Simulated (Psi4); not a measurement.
## Interaction calculation, with input and output: SiH$_{2}$SOF$_{2}$ (part 1 of 2)

The run: interaction calculation of SiH$_{2}$SOF$_{2}$. Method and program: PBEh-3c/def2-mSVP, RKS (Psi4 1.11).

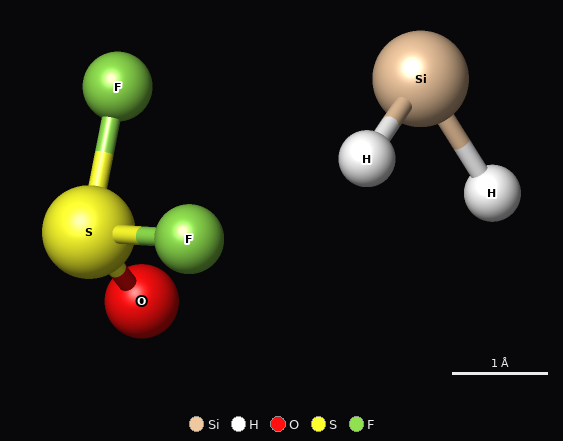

Figure 1. The input geometry (ball-and-stick view, seen at a tilt).

Input (calc.py)
```python
import psi4

psi4.set_memory('1600 MB')
psi4.set_num_threads(1)
psi4.core.set_output_file('f2h2ossi.out', False)

mol = psi4.geometry("""
0 1
Si    -0.491200     0.468600    -0.213600
H      0.840300     0.578600     0.522500
H     -0.349100    -1.047200    -0.308900
--
0 1
O     -0.071680    -0.259680     3.466470
S      0.491480     1.041290     3.527490
F     -0.429940     1.972790     2.630460
F      1.682270     1.065500     2.477320
units angstrom
symmetry c1
no_reorient
no_com
""")

psi4.set_options({
    'reference': 'rks',
})

result, w = psi4.energy("PBEH-3C", bsse_type='nocp', return_wfn=True)
print('E =', round(result, 9))
for k, v in sorted(psi4.core.scalar_variables().items()):
    print(f'{k:45s} {v:18.10f}')
```

Run as:
```bash
python calc.py
```

Log
```
Psi4 1.11 release

   => Loading Basis Set <=

    Name: DEF2-MSVP
    Role: ORBITAL
    Keyword: BASIS

   => PBEH3C: Empirical Dispersion <=

        s6 =       1.000000
        s8 =       0.000000
        a1 =       0.486000
        a2 =       4.500000

         ---------------------------------------------------------
                                   SCF
                              RKS Reference
                        1 Threads,   1525 MiB Core
         ---------------------------------------------------------

  ==> Geometry <==

    Molecular point group: c1
    Full point group: C1

    Geometry (in Bohr), charge = 0, multiplicity = 1:

       Center              X                  Y                   Z               Mass
    ------------   -----------------  -----------------  -----------------  -----------------
         SI          -0.928233472825     0.885525662390    -0.403645500398    27.976926534650
         H            1.587936863222     1.093395536190     0.987381900552     1.007825032230
         H           -0.659703390397    -1.978921198579    -0.583736400154     1.007825032230

  Running in c1 symmetry.

  Rotational constants: A =      7.04414  B =      1.16862  C =      1.00234 [cm^-1]
  Rotational constants: A = 211177.93973  B =  35034.42151  C =  30049.25064 [MHz]
  Nuclear repulsion =    9.956246036569290

  Charge       = 0
  Multiplicity = 1
  Electrons    = 16
  Nalpha       = 8
  Nbeta        = 8

  ==> Algorithm <==

  SCF Algorithm Type is DF.
  DIIS enabled.
  MOM disabled.
  Fractional occupation disabled.
  Guess Type is SAD.
  Energy threshold   = 1.00e-06
  Density threshold  = 1.00e-06
  Integral threshold = 1.00e-12

  ==> Primary Basis <==

  Basis Set: DEF2-MSVP
    Blend: DEF2-MSVP
    Number of shells: 12
    Number of basis functions: 22
    Number of Cartesian functions: 23
    Spherical Harmonics?: true
    Max angular momentum: 2

  ==> DFT Potential <==

   => LibXC <=

    Version 7.1.2

   => Composite Functional: PBEH3C <=

    PBE Hybrid based 3C composite method with a small basis set, gCP and D3(BJ)

    Deriv               =              1
    GGA                 =           TRUE
    Meta                =          FALSE

    Exchange Hybrid     =           TRUE
    MP2 Hybrid          =          FALSE

   => Exchange Functionals <=

    0.5800     XC_GGA_X_PBE

   => Exact (HF) Exchange <=

    0.4200               HF

   => Correlation Functionals <=

    1.0000     XC_GGA_C_PBE

   => LibXC Density Thresholds  <==

    XC_GGA_C_PBE:  1.00E-12
    XC_GGA_X_PBE:  1.00E-15

   => Molecular Quadrature <=

    Radial Scheme          =       TREUTLER
    Pruning Scheme         =           NONE
    Nuclear Scheme         =       TREUTLER

    Blocking Scheme        =         OCTREE
    BS radius alpha        =              1
    Pruning alpha          =              1
    Radial Points          =             75
    Spherical Points       =            302
    Total Points           =          65260
    Total Blocks           =            541
    Max Points             =            255
    Max Functions          =             22
    Weights Tolerance      =       1.00E-15

   => Loading Basis Set <=

    Name: (DEF2-MSVP AUX)
    Role: JKFIT
    Keyword: DF_BASIS_SCF

  ==> Integral Setup <==

  DFHelper Memory: AOs need 0.001 GiB; user supplied 1.078 GiB.
  SCF_SUBTYPE=INCORE selected. In-core MEM_DF algorithm will be used.
  Using in-core AOs.

  ==> MemDFJK: Density-Fitted J/K Matrices <==

    J tasked:                   Yes
    K tasked:                   Yes
    wK tasked:                   No
    Memory [MiB]:              1103
    Algorithm:                 Core
    Schwarz Cutoff:           1E-12
    Mask sparsity (%):       0.0000
    Fitting Condition:        1E-10

   => Auxiliary Basis Set <=

  Basis Set: (DEF2-MSVP AUX)
    Blend: DEF2-UNIVERSAL-JKFIT
    Number of shells: 50
    Number of basis functions: 164
    Number of Cartesian functions: 195
    Spherical Harmonics?: true
    Max angular momentum: 4

  Cached 100.0% of DFT collocation blocks in 0.040 [GiB].

  Minimum eigenvalue in the overlap matrix is 4.2177229478E-02.
  Reciprocal condition number of the overlap matrix is 1.2759862023E-02.
    Using symmetric orthogonalization.

  ==> Pre-Iterations <==

  SCF Guess: Superposition of Atomic Densities via on-the-fly atomic UHF (no occupation information).

   -------------------------
    Irrep   Nso     Nmo
   -------------------------
     A         22      22
   -------------------------
    Total      22      22
   -------------------------

  ==> Iterations <==

                           Total Energy        Delta E     RMS |[F,P]|

   @DF-RKS iter SAD:  -289.79292305385320   -2.89793e+02   0.00000e+00
   @DF-RKS iter   1:  -290.23157989793197   -4.38657e-01   3.96868e-03 ADIIS/DIIS
   @DF-RKS iter   2:  -290.23641655799537   -4.83666e-03   1.20690e-03 ADIIS/DIIS
   @DF-RKS iter   3:  -290.23686021616396   -4.43658e-04   1.00731e-04 ADIIS/DIIS
   @DF-RKS iter   4:  -290.23686578488019   -5.56872e-06   2.05202e-05 DIIS
   @DF-RKS iter   5:  -290.23686597810496   -1.93225e-07   2.00582e-06 DIIS
   @DF-RKS iter   6:  -290.23686598140301   -3.29806e-09   1.82560e-07 DIIS
  Energy and wave function converged.

  ==> Post-Iterations <==

   Electrons on quadrature grid:
      Ntotal   =   16.0000004230 ; deviation = 4.230e-07

    Orbital Energies [Eh]
    ---------------------

    Doubly Occupied:

       1A    -66.756811     2A     -5.534498     3A     -3.828927
       4A     -3.821715     5A     -3.819325     6A     -0.566588
       7A     -0.374712     8A     -0.279110

    Virtual:

       9A     -0.092385    10A      0.068844    11A      0.149113
      12A      0.187947    13A      0.418510    14A      0.429758
      15A      0.449206    16A      0.486810    17A      0.489951
      18A      0.492550    19A      0.636767    20A      0.650413
      21A      1.090197    22A      1.173578

    Final Occupation by Irrep:
              A
    DOCC [     8 ]
    NA   [     8 ]
    NB   [     8 ]

  @DF-RKS Final Energy:  -290.23686598140301

   => Energetics <=

    Nuclear Repulsion Energy =              9.9562460365692900
    One-Electron Energy =                -421.6896017992510792
    Two-Electron Energy =                 133.9830796412342977
    DFT Exchange-Correlation Energy =     -12.4883673298091580
    Empirical Dispersion Energy =           0.0017774698536293
    VV10 Nonlocal Energy =                  0.0000000000000000
    Total Energy =                       -290.2368659814030707

Computation Completed

Properties will be evaluated at   0.000000,   0.000000,   0.000000 [a0]

Properties computed using the SCF density matrix

 Multipole Moments:

 ------------------------------------------------------------------------------------
     Multipole            Electronic (a.u.)      Nuclear  (a.u.)        Total (a.u.)
 ------------------------------------------------------------------------------------

 L = 1.  Multiply by 2.5417464519 to convert [e a0] to [Debye]
 Dipole X            :         12.2009627          -12.0670351            0.1339276
 Dipole Y            :        -11.6395705           11.5118336           -0.1277369
 Dipole Z            :          5.3056337           -5.2473915            0.0582421
 Magnitude           :                                                    0.1940244

 ------------------------------------------------------------------------------------

	total time  =          2 seconds =       0.03 minutes

    Psi4 run time: 0:00:01.45

    -----------------------------------------------------------------------
                               Psi4 1.11 release

    h
    h
    h

    -----------------------------------------------------------------------

    Memory:     1.5 GiB
    Threads:    1
                ecpint, einsums, f̶o̶r̶t̶e̶, gauxc, gcp, g̶d̶m̶a̶, geometric, g̶p̶u̶_̶d̶f̶c̶c̶,
                i̶n̶t̶e̶g̶r̶a̶t̶o̶r̶x̶x̶, i̶p̶i̶, libefp, m̶d̶i̶, m̶p̶2̶d̶, m̶r̶c̶c̶, ooo,
                o̶p̶e̶n̶f̶e̶r̶m̶i̶o̶n̶p̶s̶i̶4̶, pcmsolver, p̶s̶i̶4̶f̶o̶c̶k̶c̶i̶, p̶s̶i̶x̶a̶s̶,
                p̶y̶e̶i̶n̶s̶u̶m̶s̶, r̶e̶s̶p̶, s̶i̶m̶i̶n̶t̶, s̶n̶s̶m̶p̶2̶,
                v̶2̶r̶d̶m̶_̶c̶a̶s̶s̶c̶f̶

  ==> Geometry <==

    Molecular point group: c1
    Full point group: C1

    Geometry (in Bohr), charge = 0, multiplicity = 1:

       Center              X                  Y                   Z               Mass
    ------------   -----------------  -----------------  -----------------  -----------------
         O           -0.135455568673    -0.490724080259     6.550678922116    15.994914619570
         S            0.928762596140     1.967752917178     6.665990010291    31.972071174400
         F           -0.812468850379     3.728032803042     4.970848983972    18.998403162730
         F            3.179029569074     2.013503186675     4.681456325119    18.998403162730

  Running in c1 symmetry.

  Rotational constants: A =      0.16735  B =      0.01714  C =      0.01712 [cm^-1]
  Rotational constants: A =   5017.10397  B =    513.81219  C =    513.31978 [MHz]
  Nuclear repulsion =  193.929796125323378

  Charge       = 0
  Multiplicity = 1
  Electrons    = 42
  Nalpha       = 21
  Nbeta        = 21

  ==> Primary Basis <==

  Basis Set: DEF2-MSVP
    Blend: DEF2-MSVP
    Number of shells: 29
    Number of basis functions: 63
    Number of Cartesian functions: 67
    Spherical Harmonics?: true
    Max angular momentum: 2

   => Molecular Quadrature <=

    Radial Scheme          =       TREUTLER
    Pruning Scheme         =           NONE
    Nuclear Scheme         =       TREUTLER

    Blocking Scheme        =         OCTREE
    BS radius alpha        =              1
    Pruning alpha          =              1
    Radial Points          =             75
    Spherical Points       =            302
    Total Points           =          85742
    Total Blocks           =            703
    Max Points             =            256
    Max Functions          =             59
    Weights Tolerance      =       1.00E-15

  ==> Integral Setup <==

  DFHelper Memory: AOs need 0.012 GiB; user supplied 0.985 GiB.
  SCF_SUBTYPE=INCORE selected. In-core MEM_DF algorithm will be used.
  Using in-core AOs.

  ==> MemDFJK: Density-Fitted J/K Matrices <==

    J tasked:                   Yes
    K tasked:                   Yes
    wK tasked:                   No
    Memory [MiB]:              1009
    Algorithm:                 Core
    Schwarz Cutoff:           1E-12
    Mask sparsity (%):       1.0078
    Fitting Condition:        1E-10

   => Auxiliary Basis Set <=

  Basis Set: (DEF2-MSVP AUX)
    Blend: DEF2-UNIVERSAL-JKFIT
    Number of shells: 113
    Number of basis functions: 359
    Number of Cartesian functions: 434
    Spherical Harmonics?: true
    Max angular momentum: 4

  Cached 100.0% of DFT collocation blocks in 0.132 [GiB].

  Minimum eigenvalue in the overlap matrix is 2.2618931680E-02.
  Reciprocal condition number of the overlap matrix is 6.4903490698E-03.
    Using symmetric orthogonalization.

  ==> Pre-Iterations <==

  SCF Guess: Superposition of Atomic Densities via on-the-fly atomic UHF (no occupation information).

   -------------------------
    Irrep   Nso     Nmo
   -------------------------
     A         63      63
   -------------------------
    Total      63      63
   -------------------------
```

Timing: the Psi4 run behind this (7 atoms in its input) took 11 s (wall time) on one thread of AMD EPYC 7B13 (Zen 3). The host was shared with other jobs.
